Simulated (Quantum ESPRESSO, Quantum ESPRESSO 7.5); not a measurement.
**1T-PtSSe, 1 layer against a metal electrode: a series in the charge of the slab**

Aim: how the results for 1T-PtSSe, 1 layer against a metal electrode change with the charge of the slab.

Calculated with Quantum ESPRESSO 7.5; plane-wave DFT, PBE, GBRV ultrasoft pseudopotentials (geometry by pw.x at PBE-D3(BJ), GBRV ultrasoft).

## 1. Set-up

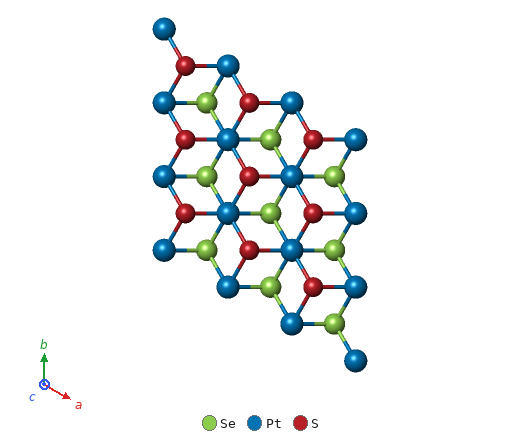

The starting structure, seen from above (selenium green, platinum blue, sulfur red). 3×3×1 cells are drawn. Some periodic images of atoms are drawn too.

The cell holds 3 atoms: 1 Se, 1 Pt and 1 S. Its edges and angles: a = 3.660 Å, b = 3.660 Å, c = 18.122 Å, α = 90.0°, β = 90.0°, γ = 120.0°. It derives from PtSSe. Vacuum lies along c.

Set-up: The slab is relaxed neutral under PBE-D3(BJ), then held. ESM with bc3: vacuum below and a metal electrode about 6 Å above the top atoms. Fermi-Dirac smearing of 0.004 Ry and a dense mesh. Charges are set per cell from the starting area.

Members 2, 3, 4.5, 6, 7 and 8 took the same steps and show in the table alone.

This sheet is a model structure: its symmetry is held, and its stability is not tested here.

## 2. Variable-cell relaxation of the reference

What the set-up leaves free in this member is relaxed.

ref.relax.in reads:

```
&control
  prefix = 'ref.relax'
  outdir = './out'
  pseudo_dir = './pseudo'
  nstep = 80
  forc_conv_thr = 0.0004
  calculation = 'vc-relax'
  etot_conv_thr = 1e-06
/
&system
  ibrav = 0
  nat = 3
  ntyp = 3
  ecutwfc = 50
  ecutrho = 250
  vdw_corr = 'grimme-d3'
  dftd3_version = 4
  occupations = 'smearing'
  smearing = 'fd'
  degauss = 0.004
/
&electrons
  conv_thr = 1e-09
  mixing_beta = 0.4
  electron_maxstep = 120
  mixing_mode = 'plain'
/
&ions
/
&cell
  cell_dofree = '2Dxy'
  press_conv_thr = 0.3
/
ATOMIC_SPECIES
  Se  78.9710  se_pbe_v1.uspp.F.UPF
  Pt  195.0840  pt_pbe_v1.4.uspp.F.UPF
  S   32.0600  s_pbe_v1.4.uspp.F.UPF
CELL_PARAMETERS angstrom
  3.66000000000000 0.00000000000000 0.00000000000000
  -1.83000000000000 3.16965297785105 0.00000000000000
  0.00000000000000 0.00000000000000 18.12240764687045
ATOMIC_POSITIONS crystal
  Se  0.666666666700 0.333333333300 0.441442448260
  Pt  0.000000000000 0.000000000000 0.509202785617
  S   0.333333333300 0.666666666700 0.558557551740
K_POINTS automatic
  12 12 1 0 0 0
```

Started as:

```bash
$ OMP_NUM_THREADS=1 mpirun -n 4 pw.x -nk 4 -in ref.relax.in > ref.relax.out
```

The log of the run:

```text
Program PWSCF v.7.5 starts
[citation notice left out]

     Parallel version (MPI & OpenMP), running on       4 processor cores
     Number of MPI processes:                 4
     Threads/MPI process:                     1

     MPI processes distributed on     1 nodes
[...]
Current dimensions of program PWSCF are:
     Max number of different atomic species (ntypx) = 10
     Max number of k-points (npk) =  40000
     Max angular momentum in pseudopotentials (lmaxx) =  4
     Message from routine setup:
     using ibrav=0 with symmetry is DISCOURAGED, use correct ibrav instead

     K-points division:     npool     =       4
     Subspace diagonalization in iterative solution of the eigenvalue problem:
     a serial algorithm will be used

     G-vector sticks info
     --------------------
     sticks:   dense  smooth     PW     G-vecs:    dense   smooth      PW
     Sum         823     661    199                94751    67751   10949

     Using Slab Decomposition

     bravais-lattice index     =            0
     lattice parameter (alat)  =       6.9164  a.u.
     unit-cell volume          =    1418.7481 (a.u.)^3
     number of atoms/cell      =            3
     number of atomic types    =            3
     number of electrons       =        28.00
     number of Kohn-Sham states=           18
     kinetic-energy cutoff     =      50.0000  Ry
     charge density cutoff     =     250.0000  Ry
     scf convergence threshold =      1.0E-09
     mixing beta               =       0.4000
     number of iterations used =            8  plain     mixing
     energy convergence thresh.=      1.0E-06
     force convergence thresh. =      4.0E-04
     press convergence thresh. =      3.0E-01
     Exchange-correlation=  SLA  PW   PBX  PBC
                           (   1   4   3   4   0   0   0)
     nstep                     =           80

     celldm(1)=   6.916398  celldm(2)=   0.000000  celldm(3)=   0.000000
     celldm(4)=   0.000000  celldm(5)=   0.000000  celldm(6)=   0.000000

     crystal axes: (cart. coord. in units of alat)
               a(1) = (   1.000000   0.000000   0.000000 )
               a(2) = (  -0.500000   0.866025   0.000000 )
               a(3) = (   0.000000   0.000000   4.951477 )

     reciprocal axes: (cart. coord. in units 2 pi/alat)
               b(1) = (  1.000000  0.577350 -0.000000 )
               b(2) = (  0.000000  1.154701  0.000000 )
               b(3) = (  0.000000 -0.000000  0.201960 )

     PseudoPot. # 1 for Se read from file:
     ./pseudo/se_pbe_v1.uspp.F.UPF
     Pseudo is Ultrasoft + core correction, Zval =  6.0
     Generated by new atomic code, or converted to UPF format
     Using radial grid of  877 points,  6 beta functions with:
                l(1) =   0
                l(2) =   0
                l(3) =   1
                l(4) =   1
                l(5) =   2
                l(6) =   2
     Q(r) pseudized with  8 coefficients,  rinner =    1.300   1.300   1.300
                                                       1.300   1.300

     PseudoPot. # 2 for Pt read from file:
     ./pseudo/pt_pbe_v1.4.uspp.F.UPF
     Pseudo is Ultrasoft + core correction, Zval = 16.0
     Generated by new atomic code, or converted to UPF format
     Using radial grid of  985 points,  6 beta functions with:
                l(1) =   0
                l(2) =   0
                l(3) =   1
                l(4) =   1
                l(5) =   2
                l(6) =   2
     Q(r) pseudized with  8 coefficients,  rinner =    1.300   1.300   1.300
                                                       1.300   1.300

     PseudoPot. # 3 for S  read from file:
     ./pseudo/s_pbe_v1.4.uspp.F.UPF
     Pseudo is Ultrasoft + core correction, Zval =  6.0
     Generated by new atomic code, or converted to UPF format
     Using radial grid of  907 points,  6 beta functions with:
                l(1) =   0
                l(2) =   0
                l(3) =   1
                l(4) =   1
                l(5) =   2
                l(6) =   2
     Q(r) pseudized with  8 coefficients,  rinner =    1.300   1.300   1.300
                                                       1.300   1.300

     atomic species   valence    mass     pseudopotential
     Se                6.00    78.97100     Se( 1.00)
     Pt               16.00   195.08400     Pt( 1.00)
     S                 6.00    32.06000     S ( 1.00)

      6 Sym. Ops. (no inversion) found

   Cartesian axes

     site n.     atom                  positions (alat units)
         1        Se     tau(   1) = (   0.5000000   0.2886751   2.1857923  )
         2        Pt     tau(   2) = (   0.0000000   0.0000000   2.5213061  )
         3        S      tau(   3) = (  -0.0000000   0.5773503   2.7656851  )

     --------------------------------------------
     DFT-D3 Dispersion Correction (3-body terms):
     --------------------------------------------
       Reference C6 values for interpolation:

         atom   Coordination number   C6
         S          0.000           268.01
         S          0.995           261.99
         S          1.990           251.62
         Se         0.000           427.35
         Se         0.990           427.57
         Se         1.981           421.05
         Pt         0.000           782.29
         Pt         1.919           692.72
         Pt         6.667           673.75

       Values used:

         atom   Coordination number  R0_AB[au]  C6      C8
         Se         4.037            3.332    421.05  29958.36
         Pt         6.179            3.168    673.75  70061.90
         S          3.929            3.128    251.62  12327.25

         Molecular C6 ( Ry / a.u.^6 ) =      3880.79

     number of k points=    19  Fermi-Dirac smearing, width (Ry)=  0.0040
                       cart. coord. in units 2pi/alat
        k(    1) = (   0.0000000   0.0000000   0.0000000), wk =   0.0138889
        k(    2) = (   0.0000000   0.0962250   0.0000000), wk =   0.0833333
        k(    3) = (   0.0000000   0.1924501   0.0000000), wk =   0.0833333
        k(    4) = (   0.0000000   0.2886751   0.0000000), wk =   0.0833333
        k(    5) = (   0.0000000   0.3849002   0.0000000), wk =   0.0833333
        k(    6) = (   0.0000000   0.4811252   0.0000000), wk =   0.0833333
        k(    7) = (   0.0000000  -0.5773503   0.0000000), wk =   0.0416667
        k(    8) = (   0.0833333   0.1443376   0.0000000), wk =   0.0833333
        k(    9) = (   0.0833333   0.2405626   0.0000000), wk =   0.1666667
        k(   10) = (   0.0833333   0.3367877   0.0000000), wk =   0.1666667
[...]
per-process dynamical memory:    93.3 Mb

     Self-consistent Calculation

     iteration #  1     ecut=    50.00 Ry     beta= 0.40
     Davidson diagonalization with overlap
     ethr =  1.00E-06,  avg # of iterations = 13.5

     negative rho (up, down):  1.720E-01 0.000E+00

     total cpu time spent up to now is       54.7 secs

     total energy              =    -278.53232633 Ry
     estimated scf accuracy    <       0.00334779 Ry

[...]
iteration # 10     ecut=    50.00 Ry     beta= 0.40
[...]
negative rho (up, down):  1.720E-01 0.000E+00

[...]
End of self-consistent calculation

[...]
the Fermi energy is    -0.8696 ev

!    total energy              =    -278.53340384 Ry
     estimated scf accuracy    <          6.0E-10 Ry
     smearing contrib. (-TS)   =      -0.00000006 Ry
     internal energy E=F+TS    =    -278.53340378 Ry

     The total energy is F=E-TS. E is the sum of the following terms:
     one-electron contribution =    -953.36995854 Ry
     hartree contribution      =     479.83541607 Ry
     xc contribution           =     -95.00443392 Ry
     ewald contribution        =     290.06667515 Ry
     DFT-D3 Dispersion         =      -0.06110253 Ry

     convergence has been achieved in  10 iterations

     negative rho (up, down):  1.720E-01 0.000E+00

     Forces acting on atoms (cartesian axes, Ry/au):

     atom    1 type  1   force =     0.00000000    0.00000000   -0.02670698
     atom    2 type  2   force =     0.00000000    0.00000000    0.00146558
     atom    3 type  3   force =     0.00000000    0.00000000    0.02524140

     Total force =     0.036777     Total SCF correction =     0.000067

     Computing stress (Cartesian axis) and pressure

     negative rho (up, down):  1.720E-01 0.000E+00
          total   stress  (Ry/bohr**3)                   (kbar)     P=        2.50
  -0.00001358  -0.00000000  -0.00000000           -2.00       -0.00       -0.00
   0.00000000  -0.00001358  -0.00000000            0.00       -2.00       -0.00
   0.00000000   0.00000000   0.00007822            0.00        0.00       11.51

     Energy error            =      1.3E-02 Ry
     Gradient error          =      2.7E-02 Ry/Bohr
     Cell gradient error     =      2.0E+00 kbar

     number of scf cycles    =   3
     number of bfgs steps    =   2

     enthalpy           old  =    -278.5202732512 Ry
     enthalpy           new  =    -278.5334038404 Ry

     CASE: enthalpy          _new < enthalpy          _old

     new trust radius        =       0.0708700474 bohr
     new conv_thr            =       0.0000000007 Ry

     new unit-cell volume =   1460.13808 a.u.^3 (   216.37014 Ang^3 )
     density =      2.34929 g/cm^3

CELL_PARAMETERS (angstrom)
   3.713003853  -0.000000000   0.000000000
  -1.856501926   3.215555661   0.000000000
   0.000000000   0.000000000  18.122407647

ATOMIC_POSITIONS (crystal)
Se               0.6666666667        0.3333333333        0.4351565146
Pt              -0.0000000000       -0.0000000000        0.5049809451
S                0.3333333333        0.6666666667        0.5690653259

[...]
NEW-OLD atomic charge density approx. for the potential
     New effective cutoffs (rho, wfc):  249.00   49.95

     negative rho (up, down):  1.729E-01 0.000E+00

     total cpu time spent up to now is       73.6 secs

     per-process dynamical memory:    93.3 Mb

[...]
!    total energy              =    -278.53546867 Ry
[...]
Total force =     0.015561     Total SCF correction =     0.000044
[...]
number of bfgs steps    =   3
[...]
new trust radius        =       0.0343233911 bohr
[...]
!    total energy              =    -278.53619255 Ry
[...]
Total force =     0.007527     Total SCF correction =     0.000010
[...]
number of bfgs steps    =   4
[...]
new trust radius        =       0.0377557302 bohr
[...]
!    total energy              =    -278.53704563 Ry
[...]
Total force =     0.003787     Total SCF correction =     0.000011
[...]
number of bfgs steps    =   5
[...]
new trust radius        =       0.0566335953 bohr
[...]
!    total energy              =    -278.53815503 Ry
[...]
Total force =     0.009416     Total SCF correction =     0.000009
[...]
number of bfgs steps    =   6
[...]
new trust radius        =       0.0695162859 bohr
[...]
!    total energy              =    -278.53888382 Ry
[...]
Total force =     0.010914     Total SCF correction =     0.000024
[...]
number of bfgs steps    =   7
[...]
new trust radius        =       0.0221895152 bohr
[...]
!    total energy              =    -278.53906321 Ry
[...]
Total force =     0.006285     Total SCF correction =     0.000022
[...]
number of bfgs steps    =   8
[...]
new trust radius        =       0.0105327835 bohr
[...]
!    total energy              =    -278.53911063 Ry
[...]
Total force =     0.001436     Total SCF correction =     0.000041
[...]
number of bfgs steps    =   9
[...]
new trust radius        =       0.0026766291 bohr
[...]
Self-consistent Calculation

     iteration #  1     ecut=    50.00 Ry     beta= 0.40
     Davidson diagonalization with overlap
     ethr =  1.00E-06,  avg # of iterations =  3.0

     Threshold (ethr) on eigenvalues was too large:
     Diagonalizing with lowered threshold

     Davidson diagonalization with overlap
     ethr =  4.57E-09,  avg # of iterations =  4.1

     negative rho (up, down):  1.727E-01 0.000E+00

     total cpu time spent up to now is      215.9 secs

     total energy              =    -278.53911269 Ry
     estimated scf accuracy    <       0.00000122 Ry

[...]
iteration #  8     ecut=    50.00 Ry     beta= 0.40
[...]
negative rho (up, down):  1.727E-01 0.000E+00

[...]
End of self-consistent calculation

          k = 0.0000 0.0000 0.0000 (  8483 PWs)   bands (ev):

   -54.2837 -54.2837 -54.2247 -15.5721 -13.5407  -6.8067  -6.8067  -6.6862
    -4.3697  -4.3697  -2.6900  -2.0814  -1.5831  -1.5831   1.6240   1.6240
     3.2961   4.0476

          k = 0.0000 0.0973 0.0000 (  8503 PWs)   bands (ev):

   -54.2848 -54.2840 -54.2246 -15.4908 -13.5492  -6.8302  -6.7571  -6.5921
    -4.4861  -4.4315  -2.9029  -2.0690  -1.5616  -1.5135   1.1518   1.5061
     3.4914   4.1859

          k = 0.0000 0.1945 0.0000 (  8477 PWs)   bands (ev):

   -54.2878 -54.2848 -54.2242 -15.2575 -13.5730  -6.8359  -6.6256  -6.3636
    -4.8955  -4.5564  -3.3616  -1.9138  -1.5902  -1.4867   0.3498   1.2885
     3.9323   4.4982

          k = 0.0000 0.2918 0.0000 (  8443 PWs)   bands (ev):

   -54.2920 -54.2858 -54.2236 -14.9073 -13.6060  -6.8004  -6.4670  -6.1197
    -5.4826  -4.6123  -3.6421  -2.0841  -1.8309  -1.6723   0.0793   1.1865
     4.3359   4.6219

          k = 0.0000 0.3890 0.0000 (  8458 PWs)   bands (ev):

   -54.2961 -54.2868 -54.2230 -14.5118 -13.6338  -7.0026  -6.3574  -6.1772
    -5.4115  -4.4749  -3.7225  -2.8082  -2.3026  -2.0023   0.4678   1.2330
     3.8624   5.2174

          k = 0.0000 0.4863 0.0000 (  8474 PWs)   bands (ev):

   -54.2991 -54.2876 -54.2226 -14.1941 -13.6346  -7.5184  -6.3209  -5.8977
    -5.1814  -4.1182  -3.6473  -3.4515  -2.8870  -2.4838   0.9315   1.3197
     3.6076   5.1613

[...]
4.2864   4.7668
[key lines of the parts left out:]
total energy              =    -278.53911305 Ry
the Fermi energy is    -0.6630 ev
convergence has been achieved in   8 iterations
```

Wall time 4.7 min (4 MPI ranks of Arm Neoverse V1, shared host); peak memory 0.75 GiB; 19 min of CPU time.

Relaxation path:

```tsv
step	energy less that of the first step (eV)	largest force (eV/Å)	volume (Å³)
1	0.0000	3.5381	210.24
2	-0.3629	2.0453	213.33
3	-0.5416	0.6867	215.93
4	-0.5697	0.3260	216.37
5	-0.5795	0.1369	215.71
6	-0.5911	0.0792	214.16
7	-0.6062	0.1970	210.98
8	-0.6161	0.2217	207.11
9	-0.6186	0.1174	205.89
10	-0.6192	0.0301	205.70
11	-0.6193	0.0061	205.81
12	-0.6193	0.0011	205.84
13	-0.6189	0.0012	205.84
```

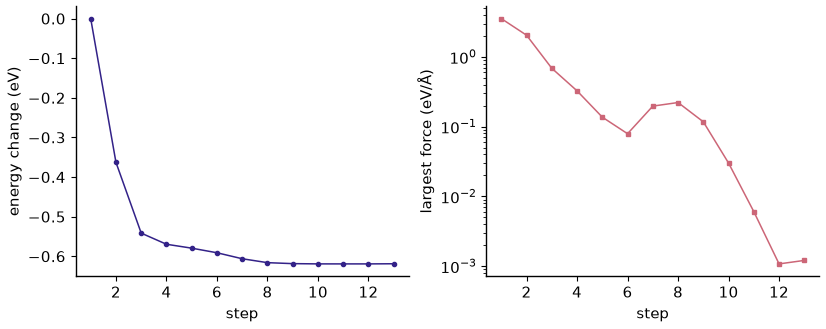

Energy and largest force along the relaxation.

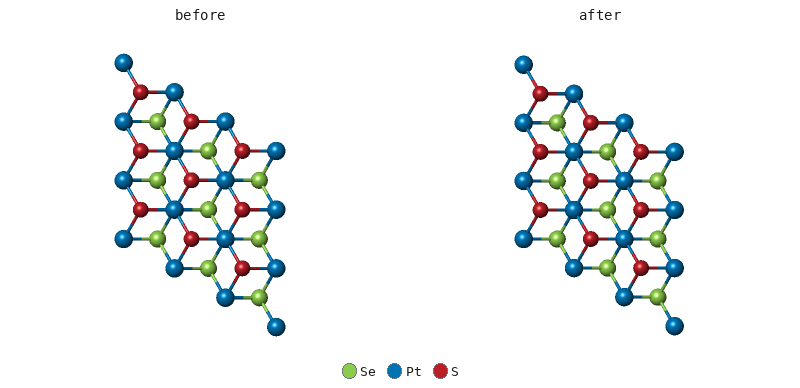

Before and after, at one scale.

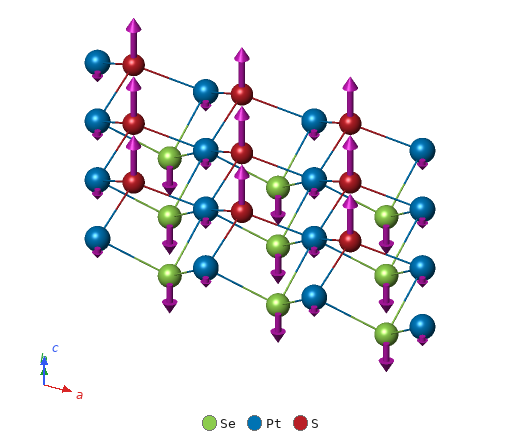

Displacements in the relaxation, exaggerated, measured against the changing cell; the longest in the cell stands for 0.26 Å. 3×3×1 cells are drawn. Some periodic images of atoms are drawn too.

```tsv
cell as run	before	after	change
a (Å)	3.660	3.622	-1.1 %
b (Å)	3.660	3.622	-1.1 %
```

The atoms that moved most (Å, along periodic axes as changes of fractional coordinates times the final cell, across vacuum about the mean position):

```tsv
atom	dx	dy	dz	length
S3	0.000	0.000	0.256	0.256
Se1	0.000	0.000	-0.190	0.190
Pt2	0.000	0.000	-0.066	0.066
```

The relaxed structure:

```xyz
3
Lattice="3.6215 0.0000 0.0000 -1.8108 3.1363 0.0000 0.0000 0.0000 18.1224" Properties=species:S:1:pos:R:3
Se    1.8108    1.0454    7.8098
Pt    0.0000    0.0000    9.1618
S     0.0000    2.0909   10.3787
```

 The last row is no step: it is a fresh SCF in the final cell with a new plane-wave basis, +0 meV from the row before.

This step gave:

- free energy: -3789.7173 eV
- Fermi energy: -0.6681 eV

[end of part 1 of 3]

[Logs are printed without paths, hosts, clocks, repeated set-up lines and the standing remarks that a program may print on its own settings, such as how far it seeks lower states.]

[Hosts, paths, dates, database ids (printed as entryN), source tags and the programs' standing remarks are cut or masked in the printed files.]

[Maps of the electrostatic potential energy from the unnamed code leave out the sawtooth potential of an applied field or a dipole correction, so their vacuum need not be flat; planar profiles and work functions include it.]
